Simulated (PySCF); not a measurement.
## Electronic structure of C₅H₁₂OSi₂ (SMILES CCO[C@H]1C=C[SiH2][SiH2]1) in real space

```csv
atom,x (Å),y (Å),z (Å)
C,-3.2952,-0.2904,-0.3821
C,-2.0498,0.4084,0.1387
O,-1.0051,-0.5246,0.1998
C,0.2361,0.0348,0.6140
C,1.1289,-1.1002,1.0217
C,2.4206,-1.1743,0.7188
Si,3.1734,0.1674,-0.3708
Si,1.1061,1.1196,-0.7390
H,-4.1244,0.4100,-0.4311
H,-3.5606,-1.1132,0.2763
H,-3.1023,-0.6915,-1.3732
H,-2.2355,0.8319,1.1412
H,-1.7717,1.2438,-0.5259
H,0.0512,0.6452,1.5189
H,0.6296,-1.8767,1.5902
H,2.9964,-2.0155,1.0786
H,3.8966,-0.4421,-1.4947
H,4.1590,0.9646,0.3737
H,0.4424,0.8731,-2.0225
H,0.8993,2.5405,-0.4205
```

Geometry: GFN2-xTB.

All numbers below come from PBE0/pcSseg-1, SCF density, gas phase, non-relativistic in PySCF.

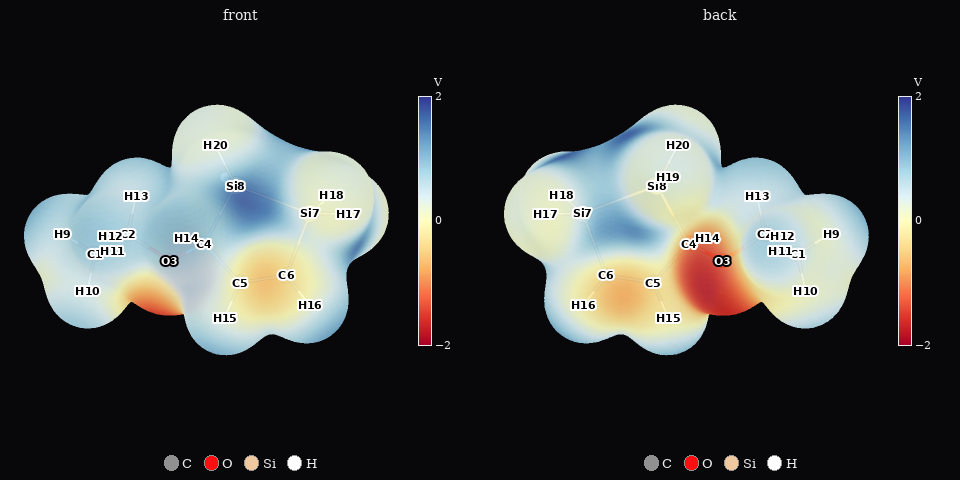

Figure 1. The electrostatic potential painted on the density surface at 0.004 e/bohr³, seen from the front and from behind; the colour scale runs from red (negative) to blue (positive).

Q: Describe the electrostatic potential map.

A: The most negative region (about −1.7 V, or −39 kcal/mol for a unit charge) lies over O3, the most positive (about +1.7 V, or +39 kcal/mol for a unit charge) over Si7 and Si8. O3 is a likely acceptor of a hydrogen bond.

Q: What dipole moment does the calculation give?

A: Its dipole moment is 1.05 D.

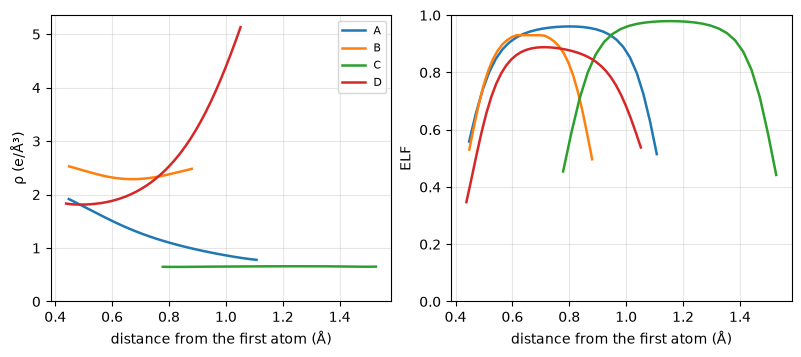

Figure 2. Total electron density and electron localisation function along straight lines between neighbouring atoms. The curves leave out the atomic cores.

Q: Which curve belongs to which contact (C–C, C–O, C–Si and Si–Si)? The first atom named is at distance zero.

A: Curve A: C–Si (1.89 Å): ρ at the midpoint is about 0.92 e/Å³; the ELF peaks at about 0.95 between the atoms (a shared electron pair). Curve B: C–C (1.33 Å): ρ is about 2.3 e/Å³ halfway; the ELF peaks at about 0.95 between the atoms (a multiple bond). Curve C: Si–Si (2.31 Å): the density is about 0.66 e/Å³ at the midpoint; the ELF peaks at about 1 between the atoms: a shared electron pair. Curve D: C–O (1.40 Å): ρ at the midpoint is about 2.1 e/Å³, with its minimum of 1.8 e/Å³ about 0.5 Å from C; the ELF peaks at about 0.90 between the atoms (a shared but strongly polarised pair).

The PBE0/pcSseg-1 NMR shielding run behind this (20 atoms in its input) took 56 s of wall time on one thread of Arm Neoverse V1, with a peak memory of 0.94 GiB. The host was shared with other jobs, which can slow a run.
